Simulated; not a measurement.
# HfB2/AlN/NbN: conductance for both polarities, part 5 of 7

Aim: does the conductance of HfB2/AlN/NbN change when the barrier's polarity is reversed? The lower electrode is HfB2 AlB2(0001), the upper one NbN rock salt(111); the barrier is AlN zinc blende(111) (whole bilayers). In the first transport cell, after relaxation, the nearest pair of electrode and barrier is B–N at 1.61 Å, along the normal, at the lower face and Nb–Al at 3.17 Å, at a slant, at the upper one. All share a net of side 3.15 Å, which strains the lower electrode by +0.0 %, the upper one by +0.8 % and the barrier by +1.2 %, against typed lattice constants near PBE's. The first steps treat the bulk electrodes alone.

PBE DFT, plane waves, PAW files (the session's first sound run).

So far, transmission at the Fermi level (a spin, zone mean): step 5 (T(E) of the junction, polarity N face on the lower electrode, gap between the …) 0.00277; step 6 (conductance on a fine mesh, polarity N face on the lower electrode, gap between …) 9.8e-4. Also channels of the lower lead: step 5 0.340; step 6 0.314.

### 7. Relaxing the interfaces, box 36.7 Å, polarity Al face on the lower electrode

This step: PBE DFT, plane waves, PAW files.

System of this step: HfB2/AlN/NbN. The cell holds 18 atoms: 2 Hf, 4 B, 4 Al, 6 N and 2 Nb. Its edges and angles: a = 3.150 Å, b = 3.150 Å, c = 36.726 Å, α = 90.0°, β = 90.0°, γ = 120.0°. Vacuum lies along c.

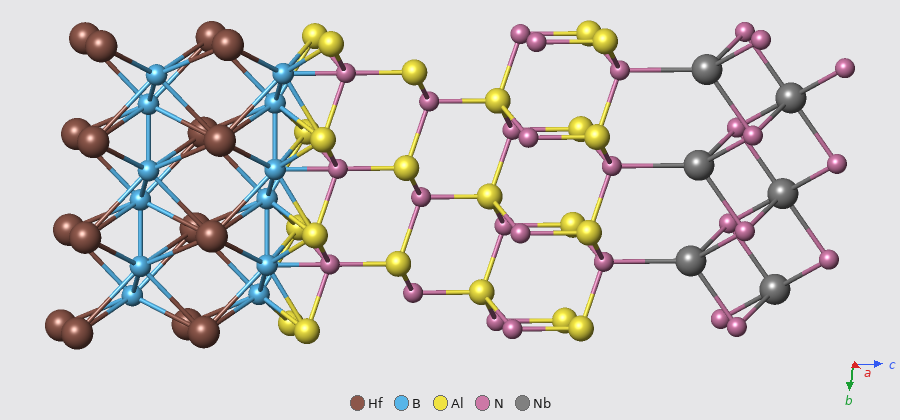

The cell of this step (hafnium brown, boron blue, aluminium yellow, nitrogen pink, niobium grey). 1×3×1 cells are drawn. Some periodic images of atoms are drawn too.

The new interface needs a relaxation of its own, since bond lengths at the faces set the dipole and the overlap. A short slab in vacuum serves: only the barrier and the layers next to it are taken over, and later cells can add or drop layers in the barrier's middle. The dipole correction removes the field that unlike faces would set up across the vacuum.

Input file input.yaml:

```yaml
crystal:
  lattice:
    - [3.15, 0.0, 0.0]
    - [-1.575, 2.7279800219, 0.0]
    - [0.0, 0.0, 36.7259188635]
  atoms:
    - { symbol: Hf, position: [0.0, 0.0, 0.217829812] }
    - { symbol: B, position: [0.33333333, 0.66666667, 0.2653439397] }
    - { symbol: B, position: [0.66666667, 0.33333333, 0.2653439397] }
    - { symbol: Hf, position: [0.0, 0.0, 0.3128580674] }
    - { symbol: B, position: [0.33333333, 0.66666667, 0.3603721952] }
    - { symbol: B, position: [0.66666667, 0.33333333, 0.3603721952] }
    - { symbol: Al, position: [0.0, 0.0, 0.3903237943] }
    - { symbol: "N", position: [0.66666667, 0.33333333, 0.4074656735] }
    - { symbol: Al, position: [0.66666667, 0.33333333, 0.4588913109] }
    - { symbol: "N", position: [0.33333333, 0.66666667, 0.4760331901] }
    - { symbol: Al, position: [0.33333333, 0.66666667, 0.5274588276] }
    - { symbol: "N", position: [0.0, 0.0, 0.5446007067] }
    - { symbol: Al, position: [0.0, 0.0, 0.5960263442] }
    - { symbol: "N", position: [0.66666667, 0.33333333, 0.6131682234] }
    - { symbol: Nb, position: [0.66666667, 0.33333333, 0.6785171669] }
    - { symbol: "N", position: [0.0, 0.0, 0.713068174] }
    - { symbol: Nb, position: [0.33333333, 0.66666667, 0.747619181] }
    - { symbol: "N", position: [0.66666667, 0.33333333, 0.782170188] }
kpoints:
  mp_grid: { grid: [8, 8, 1] }
scf:
  occupations: { method: fermi_dirac, width: 0.1 }
  max_iter: 150
hamiltonian:
  xc: pbe
efield:
  axis: 3
  dipole_correction: true
relax:
  f_tol: 0.04
  max_steps: 90
output:
  forces: true
```

Launch:

```console
> dft run input.yaml --threads 4 --pin off --max-ram 12288MiB --backend cpu --events-out ev --progress --plain --runs-dir out
```

Numbers of over 12 decimals in the logs are rounded to 6 here.

What it wrote:

```text
[...]
Crystal: 18 atoms, lattice volume = 315.591 Å³
Basis set: ecut = 420 eV, 6075 PW (Γ), exchange–correlation on 48×48×500 points (8 copies of the dense FFT grid, shifted against one another)
Bands: 84, of which v1, the nominal top of the filled ones, is band 66 counted from 1 (65 counted from 0)
Symmetry: 6 space group operations
[...]
k-points: 10 of 64 (time reversal used)
[...]
SCF iter   1: F=—  HF=-45636.532606 eV  |F-HF|=—  |Δ(HF+E_count)|=         —  Δρ=1.50e-2  dr2=5.14e1  ethr=1.77e-3  p=-0.087 e·Å  D=-5.01e-2 V/Å  ΔV_dip=1.84 eV  dr2_dipole=5.18e1  V_vac-E_F(+/−)=7.50/5.68 eV  ⟨swp⟩=8.0  Hψ=4310  notcnv=0  defer=13
[...]
SCF iter   8: F=-45636.116253 eV  HF=-45636.116255 eV  |F-HF|=1.45e-6  |Δ(HF+E_count)|=   2.77e-6  Δρ=2.54e-5  dr2=5.35e-6  ethr=3.03e-8  p=-0.143 e·Å  D=-8.21e-2 V/Å  ΔV_dip=3.01 eV  dr2_dipole=7.16e-9  V_vac-E_F(+/−)=7.61/4.60 eV  ⟨swp⟩=5.0  Hψ=2995  notcnv=0
[...]
SCF 1 converged in 8 iterations: F = -45636.116253 eV  dr2 = 5.35e-6
[...]
relax step   1: F+E_penalty+E_count = -45636.11625340 eV  Δ(F+E_penalty+E_count) = +0.000e0 eV  max|allowed force component| = 5.580e0 eV/Å  Δτ_max = 0.0000 Å  (8 SCF iters, dr2 threshold 4.00e-5 eV, accepted)
[...]
SCF iter   1: F=—  HF=-45638.506449 eV  |F-HF|=—  |Δ(HF+E_count)|=         —  Δρ=1.51e-2  dr2=5.16e0  ethr=3.10e-3  p=-0.143 e·Å  D=-8.21e-2 V/Å  ΔV_dip=3.01 eV  dr2_dipole=5.23e0  V_vac-E_F(+/−)=7.54/4.53 eV  ⟨swp⟩=4.3  Hψ=2211  notcnv=0  defer=30
[...]
SCF iter   8: F=-45638.182126 eV  HF=-45638.182130 eV  |F-HF|=3.56e-6  |Δ(HF+E_count)|=   9.62e-6  Δρ=2.64e-5  dr2=5.33e-6  ethr=7.58e-8  p=-0.077 e·Å  D=-4.41e-2 V/Å  ΔV_dip=1.62 eV  dr2_dipole=5.04e-7  V_vac-E_F(+/−)=6.26/4.64 eV  ⟨swp⟩=3.0  Hψ=3376  notcnv=0
[...]
SCF 2 converged in 8 iterations: F = -45638.182126 eV  dr2 = 5.33e-6
relax step   2: F+E_penalty+E_count = -45638.18212602 eV  Δ(F+E_penalty+E_count) = -2.066e0 eV  max|allowed force component| = 2.577e0 eV/Å  Δτ_max = 0.1944 Å  (8 SCF iters, dr2 threshold 1.00e-4 eV, accepted)
[...]
SCF iter   8: F=-45639.110248 eV  HF=-45639.110261 eV  |F-HF|=1.37e-5  |Δ(HF+E_count)|=   9.47e-6  Δρ=3.97e-5  dr2=8.86e-6  ethr=7.58e-8  p=-0.052 e·Å  D=-2.98e-2 V/Å  ΔV_dip=1.09 eV  dr2_dipole=8.05e-6  V_vac-E_F(+/−)=5.76/4.66 eV  ⟨swp⟩=3.0  Hψ=3599  notcnv=0
SCF 3 converged in 8 iterations: F = -45639.110248 eV  dr2 = 8.86e-6
relax step   3: F+E_penalty+E_count = -45639.11024772 eV  Δ(F+E_penalty+E_count) = -9.281e-1 eV  max|allowed force component| = 2.141e0 eV/Å  Δτ_max = 0.1947 Å  (8 SCF iters, dr2 threshold 1.00e-4 eV, accepted)
[... from here on, the SCF cycles and remarks between the steps are left out ...]
relax step   4: F+E_penalty+E_count = -45639.69151266 eV  Δ(F+E_penalty+E_count) = -5.813e-1 eV  max|allowed force component| = 1.614e0 eV/Å  Δτ_max = 0.2000 Å  (7 SCF iters, dr2 threshold 1.00e-4 eV, accepted)
relax step   5: F+E_penalty+E_count = -45640.10415312 eV  Δ(F+E_penalty+E_count) = -4.126e-1 eV  max|allowed force component| = 8.211e-1 eV/Å  Δτ_max = 0.1945 Å  (6 SCF iters, dr2 threshold 1.00e-4 eV, accepted)
relax step   6: F+E_penalty+E_count = -45640.30023405 eV  Δ(F+E_penalty+E_count) = -1.961e-1 eV  max|allowed force component| = 2.248e-1 eV/Å  Δτ_max = 0.2000 Å  (7 SCF iters, dr2 threshold 1.00e-4 eV, accepted)
relax step   7: F+E_penalty+E_count = -45640.25358826 eV  Δ(F+E_penalty+E_count) = +4.665e-2 eV  max|allowed force component| = 8.977e-1 eV/Å  Δτ_max = 0.1274 Å  (9 SCF iters, dr2 threshold 3.79e-6 eV, rejected (line search))
relax step   8: F+E_penalty+E_count = -45640.31692621 eV  Δ(F+E_penalty+E_count) = -1.669e-2 eV  max|allowed force component| = 6.289e-2 eV/Å  Δτ_max = 0.0634 Å  (10 SCF iters, accepted)
relax step   9: F+E_penalty+E_count = -45640.31777055 eV  Δ(F+E_penalty+E_count) = -8.443e-4 eV  max|allowed force component| = 6.186e-2 eV/Å  Δτ_max = 0.0220 Å  (9 SCF iters, accepted)
relax step  10: F+E_penalty+E_count = -45640.31785320 eV  Δ(F+E_penalty+E_count) = -8.265e-5 eV  max|allowed force component| = 4.975e-2 eV/Å  Δτ_max = 0.0120 Å  (6 SCF iters, accepted)
relax step  11: F+E_penalty+E_count = -45640.31807748 eV  Δ(F+E_penalty+E_count) = -2.243e-4 eV  max|allowed force component| = 7.162e-3 eV/Å  Δτ_max = 0.0078 Å  (4 SCF iters, dr2 threshold 1.60e-6 eV, accepted)
[...]
SCF iter   4: F=-45640.318079 eV  HF=-45640.318079 eV  |F-HF|=5.38e-9  |Δ(HF+E_count)|=   2.59e-8  Δρ=1.74e-6  dr2=1.07e-8  ethr=7.58e-11  p=-0.059 e·Å  D=-3.37e-2 V/Å  ΔV_dip=1.24 eV  dr2_dipole=9.85e-10  V_vac-E_F(+/−)=5.88/4.64 eV  ⟨swp⟩=5.0  Hψ=3128  notcnv=0
[...]
SCF 12 converged in 4 iterations: F = -45640.318079 eV  dr2 = 1.07e-8
relax step  12: F+E_penalty+E_count = -45640.31807921 eV  Δ(F+E_penalty+E_count) = -1.733e-6 eV  max|allowed force component| = 7.158e-3 eV/Å  Δτ_max = 0.0000 Å  (4 SCF iters, accepted)
SCF converged after 4 iterations
Free energy (F): -45640.318079 eV
[...]
Internal energy: -45640.143963 eV  (E = F + TS)
E sigma→0 (E₀):  -45640.231021 eV
Entropy (-TS):   -0.174116 eV (-9.673 meV/atom)
Fermi energy:    6.713870 eV
Dipole field:    D = -0.033668 V/Å  (p = -0.058719 e·Å, saw-weighted, corrected)
Work function:   Φ+ = 5.8746 eV   Φ− = 4.6379 eV
[...]
--- Forces (eV/Å), atoms counted from 1 ---
  atom   1  Hf     0.00000000    -0.00000000     0.00044534
  atom   2  B     -0.00000000     0.00000000     0.00015205
  atom   3  B      0.00000000    -0.00000000    -0.00025228
  atom   4  Hf     0.00000000    -0.00000000     0.00233575
  atom   5  B     -0.00000000     0.00000000     0.00103785
  atom   6  B      0.00000000    -0.00000000     0.00135937
  atom   7  Al     0.00000000    -0.00000000    -0.00576956
  atom   8  N     -0.00000000     0.00000000     0.00653454
  atom   9  Al     0.00000000    -0.00000000    -0.00715761
  atom  10  N     -0.00000000     0.00000000     0.00446957
  atom  11  Al     0.00000000    -0.00000000    -0.00379694
  atom  12  N     -0.00000000     0.00000000     0.00383099
  atom  13  Al     0.00000000    -0.00000000    -0.00417107
  atom  14  N     -0.00000000     0.00000000     0.00339451
  atom  15  Nb    -0.00000000     0.00000000    -0.00224904
  atom  16  N      0.00000000    -0.00000000     0.00066765
  atom  17  Nb    -0.00000000     0.00000000    -0.00171810
  atom  18  N     -0.00000000     0.00000000     0.00089502
  max |Σ_I F_I| component: 8.04e-6 eV/Å
--- Relaxed structure (12 steps of the walk, 11 accepted, 0 SCFs on fresh bases) ---
  F+E_penalty+E_count = -45640.31807921 eV   max|allowed force component| = 7.158e-3 eV/Å
  atoms:
    - { symbol: Hf, position: [-4.21048638357667e-17, 1.4391779952674177e-17, 0.203633] }
    - { symbol: B, position: [0.333333, 0.666667, 0.249459] }
    - { symbol: B, position: [0.666667, 0.333333, 0.249537] }
    - { symbol: Hf, position: [-4.279541571257744e-17, 1.43917799526741e-17, 0.297061] }
    - { symbol: B, position: [0.333333, 0.666667, 0.344093] }
    - { symbol: B, position: [0.666667, 0.333333, 0.343228] }
    - { symbol: Al, position: [-3.210452663474881e-17, 1.4391779952674177e-17, 0.399305] }
    - { symbol: N, position: [0.666667, 0.333333, 0.418336] }
    - { symbol: Al, position: [0.666667, 0.333333, 0.470159] }
    - { symbol: N, position: [0.333333, 0.666667, 0.487358] }
    - { symbol: Al, position: [0.333333, 0.666667, 0.539118] }
    - { symbol: N, position: [-3.0924733776623664e-17, 1.439177995267415e-17, 0.556316] }
    - { symbol: Al, position: [-3.072962676278755e-17, 1.4391779952674115e-17, 0.608194] }
    - { symbol: N, position: [0.666667, 0.333333, 0.624098] }
    - { symbol: Nb, position: [0.666667, 0.333333, 0.681004] }
    - { symbol: N, position: [-3.453984321065111e-17, 1.4391779952673487e-17, 0.716405] }
    - { symbol: Nb, position: [0.333333, 0.666667, 0.752904] }
    - { symbol: N, position: [0.666667, 0.333333, 0.777256] }
```

The job ended after 81 s (4 threads of Arm Neoverse V1, shared host; peak memory 0.98 GiB).

Relaxation path:

```tsv
step	energy less that of the first step (eV)	largest force component (eV/Å)
1	0.0000	5.5796
2	-2.0659	2.5775
3	-2.9940	2.1413
4	-3.5753	1.6144
5	-3.9879	0.8211
6	-4.1840	0.2248
7	-4.1373	0.8977
8	-4.2007	0.0629
9	-4.2015	0.0619
10	-4.2016	0.0497
11	-4.2018	0.0072
12	-4.2018	0.0072
```

Relaxation step 7 was tried and not accepted.

The run keeps the 6 symmetry operations that it works with, so distortions that break them were not tested.

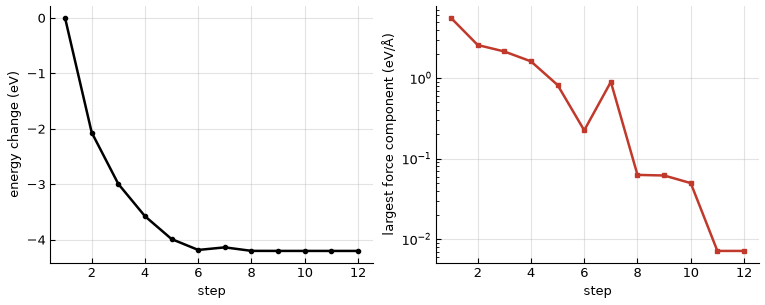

Energy and largest force along the relaxation.

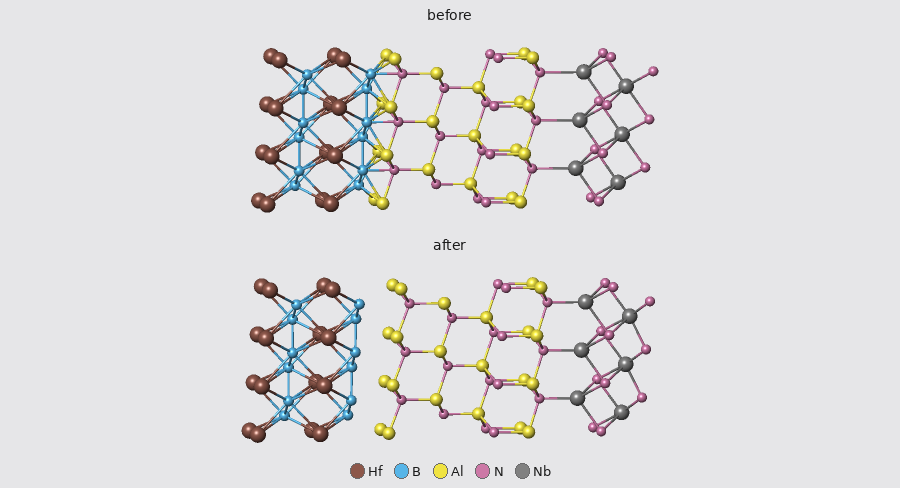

Before and after, at one scale. Bonds to atoms that aren't drawn are left out.

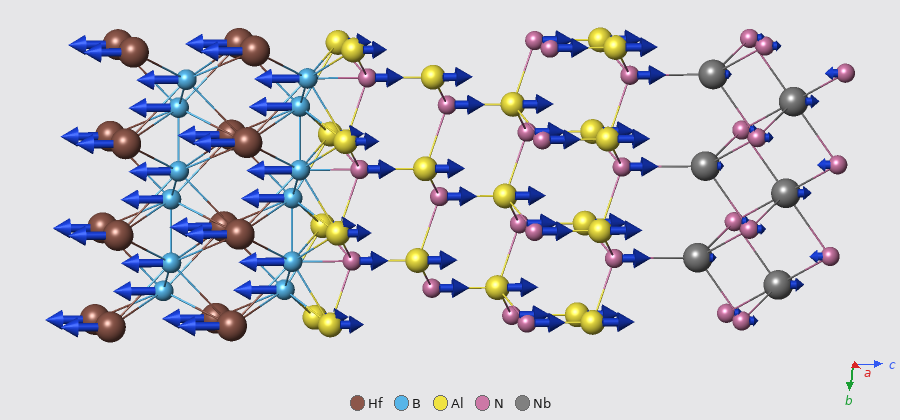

Displacements in the relaxation, exaggerated; the longest in the cell stands for 0.63 Å. 1×3×1 cells are drawn. Some periodic images of atoms are drawn too.

The atoms that moved most (Å):

```tsv
atom	dx	dy	dz	length
B6	0.000	0.000	-0.630	0.630
B5	0.000	0.000	-0.598	0.598
B2	0.000	0.000	-0.583	0.583
B3	0.000	0.000	-0.581	0.581
Hf4	0.000	0.000	-0.580	0.580
Hf1	0.000	0.000	-0.521	0.521
Al13	0.000	0.000	0.447	0.447
N12	0.000	0.000	0.430	0.430
```

This step gave:

```
free energy  : -45640.3181 eV
Fermi energy : 6.714 eV
```

The largest force component on a free atom ends at 0.0072 eV/Å. At one or more of this run's solves the program warned of density in the dipole ramp over its bound, where dipole, forces and levels can be off.

(Continued in part 6 of 7.)

[Logs are printed without paths, hosts, clocks, repeated set-up lines and the standing remarks that a program may print on its own settings, such as how far it seeks lower states.]

[Hosts, paths, dates, database ids (printed as entryN), source tags and the programs' standing remarks are cut or masked in the printed files.]
